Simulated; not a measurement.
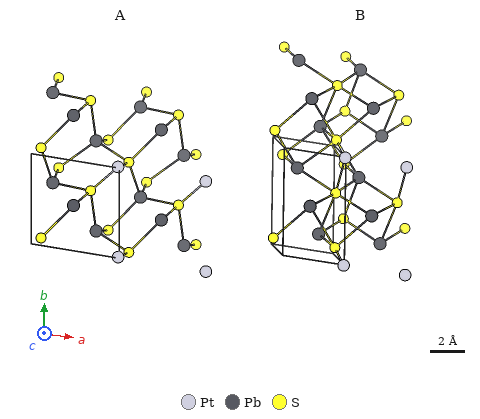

Two geometries of a crystal of PtPb$_{3}$S$_{4}$ (built on the VAg3O4-121 type type), drawn at one scale. One is the start of a relaxation, the other its converged end. The picture is a ball-and-stick view of the cell of the calculation, reduced to other axes, repeated 2 × 2 × 1 with one cell outlined, seen along the c axis. Lengths and directions refer to the drawn axes.

The calculation used DFT, PBEsol, plane waves, PAW. Set-up: plane-wave cutoff 420 eV; k-point mesh 4 × 4 × 4; occupations fermi dirac; smearing width 0.05 eV; no spin polarisation; cell and atoms relaxed; force threshold 0.01 eV/Å; at most 120 steps.

Which of the two is the end point?

Structure B is the relaxed one. Case: shaken. The atom that moves furthest relative to the cell is an S atom (1.02 Å roughly along [3 1 0]). By element the largest moves are S 1.02 Å, Pb 0.73 Å, Pt 0.22 Å. Cell: a 5.679 → 3.986 Å (−29.8 %), b 5.780 → 6.923 Å (+19.8 %), c 7.979 → 7.985 Å (+0.1 %), α 110.3° → 115.7°, β 109.7° → 104.5°, γ 91.5° → 90.0°. Volume −16.4 %. Among the contacts that change: Pb–S 4.709 → 2.836 Å, Pb–S 4.736 → 2.908 Å, Pb–S 4.746 → 2.932 Å, Pb–S 4.617 → 2.836 Å. New near contacts form, among them: Pb–S (4.58 → 2.91 Å), Pb–S (4.61 → 2.93 Å), Pb–S (4.62 → 2.84 Å), Pb–S (4.71 → 2.84 Å). Among the angles between lasting bonds that change: S–Pt–S 109.9° → 177.6°, S–Pt–S 118.9° → 177.6°, Pt–S–Pb 133.0° → 80.2°. The space group (tolerance 0.01 Å) goes from P1 (No. 1) to Imm2 (No. 44). Over 34 accepted moves (36 points after the start) the energy falls by 405 meV per atom. The largest force component goes from 2.5 to 0.0039 eV/Å. Pressure: 2.42 GPa at the start and 0.00 GPa at the end. The SCF was repeated twice at an unchanged geometry on a basis and grid sized afresh for the cell, which shifted the energy by 2.8 meV per atom at most. The run took 6.2 min on 4 threads of Arm Neoverse V1 (shared host), peak memory 0.91 GiB.
